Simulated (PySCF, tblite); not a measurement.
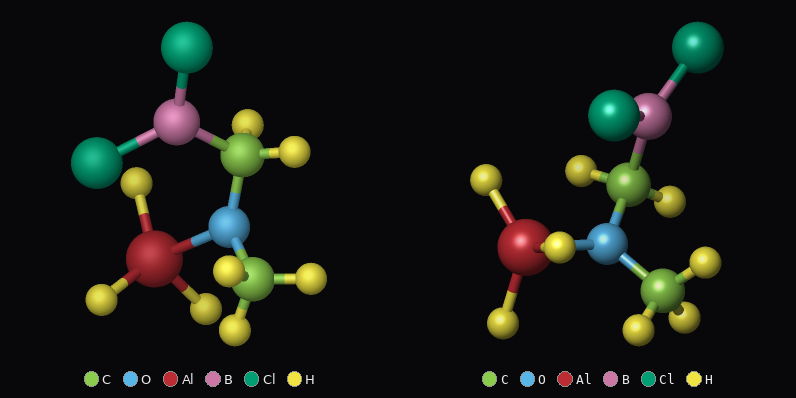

Two views of one molecule.

Computed geometry: GFN2-xTB optimisation. A GFN2-xTB frequency run at this geometry shows a minimum.

What is the molecular formula?

C2H8AlBCl2O, 15 atoms: 2 carbon, 8 hydrogen, 1 aluminium, 1 boron, 2 chlorine and 1 oxygen.

What is its SMILES?

C[O+]([AlH3-])CB(Cl)Cl

Count the bonded pairs by element.

5 C–H, 3 Al–H, 2 C–O, 2 B–Cl, 1 Al–O, 1 C–B.

Which point group does it belong to?

C1.

The parts below concern this one geometry. Atoms keep their numbers from picture to picture.

### Shape

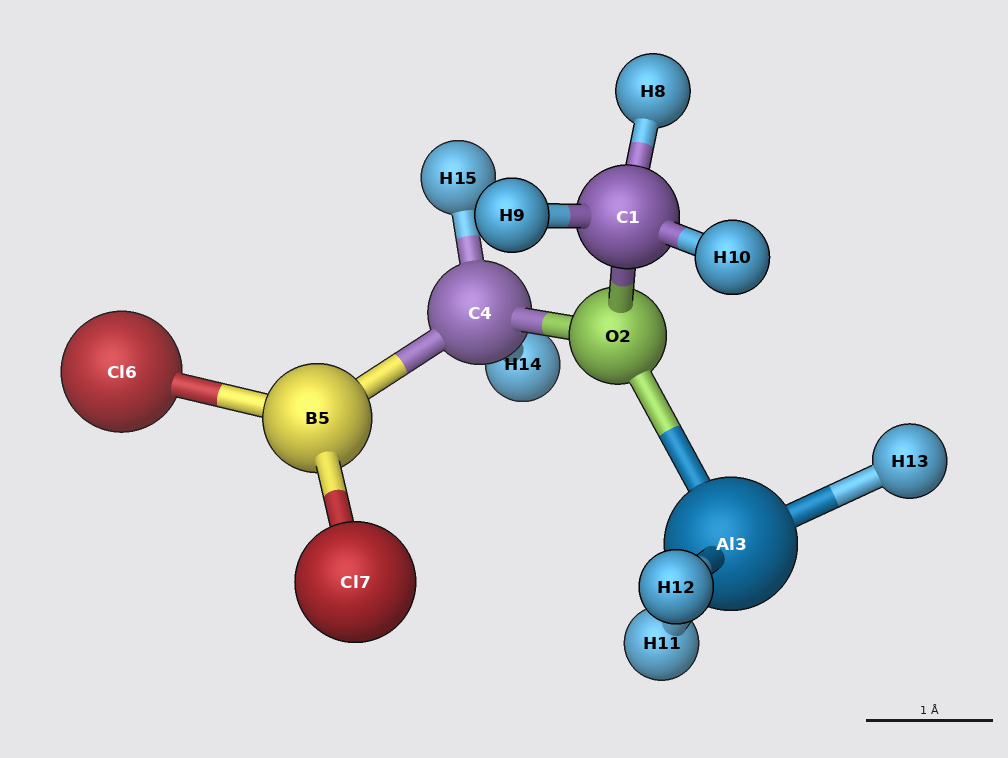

Numbered structure. A GFN2-xTB frequency run at this geometry shows a minimum.

What is the geometry at C1?

C1 has 4 neighbours (O2 at 1.41, H8 at 1.09, H9 at 1.09, H10 at 1.09 Å); the arrangement is tetrahedral.

Describe the coordination of atom 5.

B5 has 3 neighbours (C4 at 1.61, Cl6 at 1.70, Cl7 at 1.70 Å); the arrangement is trigonal planar.

How are the neighbours of atom 4 arranged?

C4 has 4 neighbours (O2 at 1.43, B5 at 1.61, H14 at 1.10, H15 at 1.10 Å); the arrangement is tetrahedral.

Which bond is the longest?

O2–Al3, 1.918 Å.

What is the dihedral angle O2–C4–B5–Cl6?

162° in size, that is anti.

### NMR shielding

The questions are on isotropic NMR shieldings of the C atoms. A GFN2-xTB frequency run at this geometry shows a minimum. Properties computed with GIAO PBE0/pcSseg-1 NMR shielding, non-relativistic, gas phase (PySCF 2.14.0).

Give the isotropic NMR shieldings of the C atoms atom by atom.

```
atom  σ (ppm)
  C1    124.0
  C4    111.7
```

### Quadrupole coupling

A GFN2-xTB frequency run at this geometry shows a minimum. Electric field gradients from the ground-state density, PBE0/pcSseg-1 (PySCF 2.14.0), non-relativistic apart from any core potentials.

Give the largest field-gradient component, the quadrupole coupling constant and the asymmetry for 17O at O2 (Q = −25.6 mb), 27Al at Al3 (Q = 146.6 mb), 11B at B5 (Q = 40.59 mb), 35Cl at Cl6 (Q = −81.7 mb), 35Cl at Cl7 (Q = −81.7 mb), 2H at H8 (Q = 2.86 mb), 2H at H9 (Q = 2.86 mb).

| atom | V_zz (a.u.) | e²qQ/h (MHz) | η |
| --- | --- | --- | --- |
| O2 | −2.066 | 12.43 | 0.73 |
| Al3 | 0.992 | 34.2 | 0.07 |
| B5 | 0.368 | 3.51 | 0.54 |
| Cl6 | 2.034 | −39.0 | 0.70 |
| Cl7 | 1.978 | −38.0 | 0.79 |
| H8 | 0.293 | 0.197 | 0.10 |
| H9 | 0.292 | 0.196 | 0.11 |

### Electronic properties

A GFN2-xTB frequency run at this geometry shows a minimum. Method: PBE0/pcSseg-1, gas phase (PySCF 2.14.0).

Estimate the HOMO energy (Kohn–Sham orbital).

−7.02 eV.

What is the LUMO energy (Kohn–Sham orbital)?

−1.91 eV.

Give the dipole moment at this level.

5.16 D.

### Charges

The questions are on Hirshfeld charges. A GFN2-xTB frequency run at this geometry shows a minimum. Level of theory: PBE0/pcSseg-1, gas phase (PySCF 2.14.0).

Give the Hirshfeld charges atom by atom.

```
atom  value (e)
  C1      −0.01
  O2      −0.04
 Al3       0.26
  C4      −0.05
  B5       0.17
 Cl6      −0.03
 Cl7       0.04
  H8       0.06
  H9       0.05
 H10       0.07
 H11      −0.21
 H12      −0.21
 H13      −0.21
 H14       0.07
 H15       0.06
```

The geometry is semi-empirical. Around Al, B such bond lengths and angles can be off by a tenth of an ångström or more and by several degrees, and values that hang on the shape move with them.

Wall times with 15 atoms in the input: PBE0/pcSseg-1 NMR shielding in PySCF, 49 s, on one thread of Arm Neoverse N1. The hosts were shared with other jobs.
